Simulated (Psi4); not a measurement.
# CH2BrI (bromoiodomethane): HF/def2-SVP (core potential)

Aim: the energy change on altering one bond length of CH2BrI (bromoiodomethane) at HF/def2-SVP (core potential), from 2 runs. 

Program for the calculation: Psi4 1.11.

3 further runs of the same task are left out: 3 set aside as unsound or not needed.

## Step 1: The system as given

CH2BrI has 5 atoms, charge 0, and is taken as a singlet. As SMILES, `BrCI`. The coordinates come from a PBE0-D4/def2-TZVP relaxation.

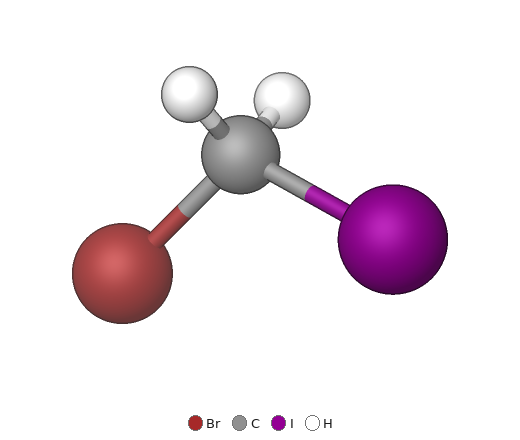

The structure, seen from a chosen angle (bromine red, carbon grey, iodine purple, hydrogen white).

## Step 2: Energy and forces at HF/def2-SVP (core potential)

Input file calc.inp:

```
memory 1600 MB

molecule {
  0 1
  Br    -1.807600    -0.091200     0.355300
  C      0.027600     0.081600    -0.181200
  I      1.424400    -0.779400     1.170600
  H      0.257900     1.138200    -0.252900
  H      0.147500    -0.422800    -1.133000
  symmetry c1
  no_reorient
  no_com
}

set globals {
  basis         def2-SVP
  puream        true
  e_convergence 1e-09
  d_convergence 1e-08
  scf_type      pk
}

gradient("hf")
```

Command:

```bash
$ psi4 -n 1 calc.inp calc.out
```

calc.out:

```text
[...]
    !!!  WARNING: ECP capability is in beta. Please check occupations closely.  !!!
[...]
  Running in c1 symmetry.
[...]
  Nuclear repulsion =  262.313269039870079
[...]
  Multiplicity = 1
[...]
  Nalpha       = 34
  Nbeta        = 34
[...]
    Number of basis functions: 82
[...]
   @RHF iter   1: -2907.49852518110174   -5.04621e+00   1.31133e-02 DIIS/ADIIS
[...]
   @RHF iter  12: -2907.73878512798638   -2.09184e-11   8.11167e-09 DIIS
[...]
    Orbital Energies [Eh]
    ---------------------
    Doubly Occupied:
       1A   -489.980849     2A    -65.149507     3A    -58.521595
       4A    -58.519849     5A    -58.519816     6A    -11.346542
       7A     -9.841287     8A     -7.744916     9A     -7.458365
      10A     -7.448666    11A     -7.448482    12A     -5.602253
      13A     -5.588791    14A     -5.588590    15A     -3.201076
      16A     -3.196789    17A     -3.196581    18A     -3.185935
      19A     -3.185935    20A     -2.297938    21A     -2.292053
      22A     -2.291845    23A     -2.277995    24A     -2.277995
      25A     -1.087513    26A     -0.946863    27A     -0.837441
      28A     -0.655763    29A     -0.560220    30A     -0.511986
      31A     -0.418708    32A     -0.410227    33A     -0.375902
      34A     -0.371214
[...]
  @RHF Final Energy: -2907.73878512798638
   => Energetics <=
    Nuclear Repulsion Energy =            262.3132690398700788
    One-Electron Energy =               -4675.4251328699174337
    Two-Electron Energy =                1505.3730787020610933
    Total Energy =                      -2907.7387851279863753
[...]
 Multipole Moments:
 ------------------------------------------------------------------------------------
     Multipole            Electronic (a.u.)      Nuclear  (a.u.)        Total (a.u.)
 ------------------------------------------------------------------------------------
 L = 1.  Multiply by 2.5417464519 to convert [e a0] to [Debye]
 Dipole X            :         51.4405887          -51.1832321            0.2573566
 Dipole Y            :         40.8211553          -40.5761994            0.2449559
 Dipole Z            :        -74.5957764           74.1290426           -0.4667338
 Magnitude           :                                                    0.5865801
[...]
  -Total Gradient:
     Atom            X                  Y                   Z
    ------   -----------------  -----------------  -----------------
       1        0.002691628364    -0.000082261239    -0.000201235347
       2        0.001224024022    -0.002103393402     0.003678788128
       3       -0.004464918276     0.002452091066    -0.003794021424
       4        0.000418267766     0.001910655641     0.001322204695
       5        0.000130998219    -0.002177092055    -0.001005736102
[...]
```

Run time: 7.2 s. Hardware: 1 thread of Intel Xeon Platinum 8488C (Sapphire Rapids), shared host; peak memory 0.29 GiB.

## Step 3: The distorted shape at the same level

Input file input.in:

```
memory 1600 MB

molecule {
  Br    -2.083956    -1.359101     0.441339
  C     -0.248756    -1.186301    -0.095161
  I      1.148044    -2.047301     1.256639
  H      0.257900     1.138200    -0.252900
  H     -0.128856    -1.690701    -1.046961
  units angstrom
  symmetry c1
  no_reorient
  no_com
}

set puream true
set e_convergence 1e-09
set d_convergence 1e-08
set scf_type pk

result, w = gradient('hf/def2-SVP', return_wfn=True)
oeprop(w, 'MULLIKEN_CHARGES', 'WIBERG_LOWDIN_INDICES', 'MAYER_INDICES', title='HF')
```

Command:

```bash
$ psi4 -i input.in -o input.out -n 1
```

input.out:

```text
[...]
    !!!  WARNING: ECP capability is in beta. Please check occupations closely.  !!!
[...]
  Running in c1 symmetry.
[...]
  Nuclear repulsion =  257.092493313652824
[...]
  Multiplicity = 1
[...]
  Nalpha       = 34
  Nbeta        = 34
[...]
    Number of basis functions: 82
[...]
   @RHF iter   1: -2907.24220399415481   -5.20788e+00   1.32721e-02 DIIS/ADIIS
[...]
   @RHF iter  13: -2907.52797836927311   -1.18234e-11   7.64541e-09 DIIS
[...]
  @RHF Final Energy: -2907.52797836927311
   => Energetics <=
    Nuclear Repulsion Energy =            257.0924933136528239
    One-Electron Energy =               -4663.9593415601557354
    Two-Electron Energy =                1499.3388698772296266
    Total Energy =                      -2907.5279783692731144
[...]
 Multipole Moments:
 ------------------------------------------------------------------------------------
     Multipole            Electronic (a.u.)      Nuclear  (a.u.)        Total (a.u.)
 ------------------------------------------------------------------------------------
 L = 1.  Multiply by 2.5417464519 to convert [e a0] to [Debye]
 Dipole X            :         86.2903547          -86.1731214            0.1172333
 Dipole Y            :        200.6737848         -201.1072375           -0.4334527
 Dipole Z            :        -85.1904859           85.0225824           -0.1679035
 Magnitude           :                                                    0.4793918
[...]
  -Total Gradient:
     Atom            X                  Y                   Z
    ------   -----------------  -----------------  -----------------
       1       -0.013559993377    -0.007358555108     0.005084050665
       2        0.000826785581    -0.031446309693    -0.013875335882
       3        0.002243075102    -0.007549373080     0.003809365451
       4        0.013252397131     0.062295198853    -0.000754928161
       5       -0.002762265177    -0.015940961329     0.005736847909
[...]
  Mulliken Charges: (a.u.)
   Center  Symbol    Alpha    Beta     Spin     Total
       1    BR    17.51696 17.51696  0.00000 -0.03392
       2     C     3.10441  3.10441  0.00000 -0.20882
       3     I    12.43969 12.43969  0.00000  0.12062
       4     H     0.51885  0.51885  0.00000 -0.03770
       5     H     0.42009  0.42009  0.00000  0.15982
   Total alpha = 34.00000, Total beta = 34.00000, Total charge =  0.00000
  Mayer Bond Indices:
[...]
```

Wall time 7.2 s (1 thread of Intel Xeon Platinum 8488C (Sapphire Rapids), shared host); peak memory 0.29 GiB.

## Step 4: Results

Level: HF/def2-SVP (core potential).

```
                                                         quantity           value
                                        first shape: total energy  -2907.73879 Eh
                                       first shape: dipole moment          1.49 D
                                         first shape: HOMO energy       -10.10 eV
                                         first shape: LUMO energy         2.16 eV
                                       first shape: HOMO–LUMO gap        12.26 eV
                            first shape: largest force on an atom      0.327 eV/Å
                                    distorted shape: total energy  -2907.52798 Eh
                                   distorted shape: dipole moment          1.22 D
                                     distorted shape: HOMO energy        -8.95 eV
                                     distorted shape: LUMO energy        -0.75 eV
                                   distorted shape: HOMO–LUMO gap         8.19 eV
                        distorted shape: largest force on an atom      3.275 eV/Å
energy change with the C2–H4 bond stretched from 1.084 to 2.384 Å        5.736 eV
```

One bond (distorted shape) is far stretched, which a spin-restricted single reference describes badly; a broken-symmetry solution may lie lower. With the C2–H4 bond stretched from 1.084 to 2.384 Å the energy rises by 5.74 eV (132 kcal/mol). The first shape isn't relaxed at this level, so the change isn't measured from a minimum. A restricted reference can't describe the breaking bond well at this length. The largest force (first shape) is 0.33 eV/Å: the shape isn't a stationary point for this species at this level.
